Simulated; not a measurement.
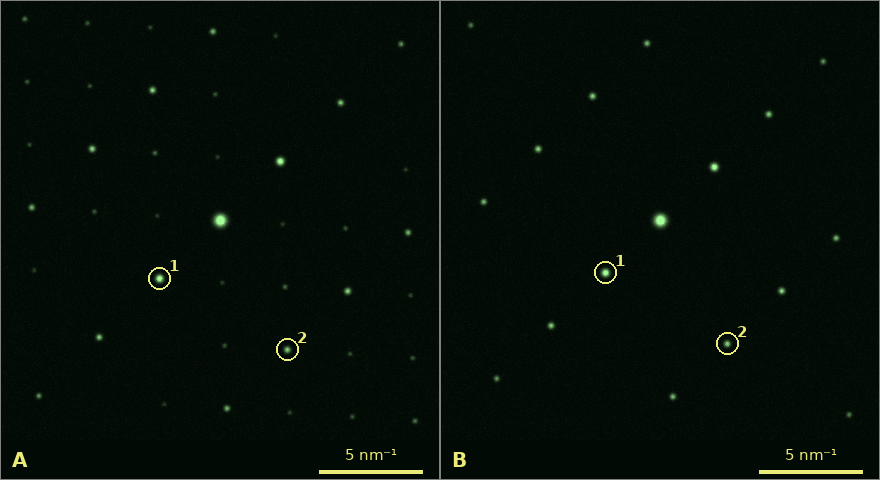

Kinematic electron diffraction patterns (120 kV, B = 0.5 Å², same scale) along [111] of the run's own cell, for the start and the end of one relaxation of Ge2As with the program, DFT PBE, scalar-relativistic, plane waves, PAW. k mesh 18×18×18. The start is a generated model structure, and the relaxation ends in the nearest stationary point of its symmetry, not necessarily the ground state. Spot 1 is -1 1 0 and spot 2 is -2 -1 3 in both.

Start structure:

```
CELL_PARAMETERS angstrom
-1.90347 1.90347 4.13735
1.90347 -1.90347 4.13735
1.90347 1.90347 -4.13735
ATOMIC_POSITIONS crystal
Ge 0.66519 0.66519 0.00000
Ge 0.33481 0.33481 0.00000
As 0.00000 0.00000 0.00000
```

### Which pattern belongs to the start structure, and which to the relaxed one?

B is the start: its cell gives d(1) = 2.692 Å, d(2) = 1.449 Å and an angle of 74.4°. A is the relaxed structure, with d(1) = 2.426 Å (-9.9 %), d(2) = 1.396 Å (-3.6 %) and 73.3°.

### Name reflections whose intensity changes strongly on relaxation.

1 1 -2 comes into sight.

### What did the relaxation do to the structure and the energy?

The volume changed by -0.9 % to 19.81 Å³ an atom; with the mean shift removed, the atoms moved by up to 0.17 Å relative to the cell; the space group stayed I4/mmm (No. 139); the free energy fell by 44 meV an atom. Relaxed cell: a = 5.602 Å, b = 5.602 Å, c = 5.602 Å, α = 144.34°, β = 144.34°, γ = 51.32°.

Cost: the PBE cell relaxation behind this (3 atoms in its input) needed 9 min of wall time on one thread of Intel Xeon Platinum 8488C (Sapphire Rapids), with a peak memory of 0.89 GiB. Command: `dft run input.yaml --threads 1 --pin off --max-ram 2560MiB --backend cpu --events-out ev --progress --plain --runs-dir out`. The host was shared, so the time is rough. The program was a development build.
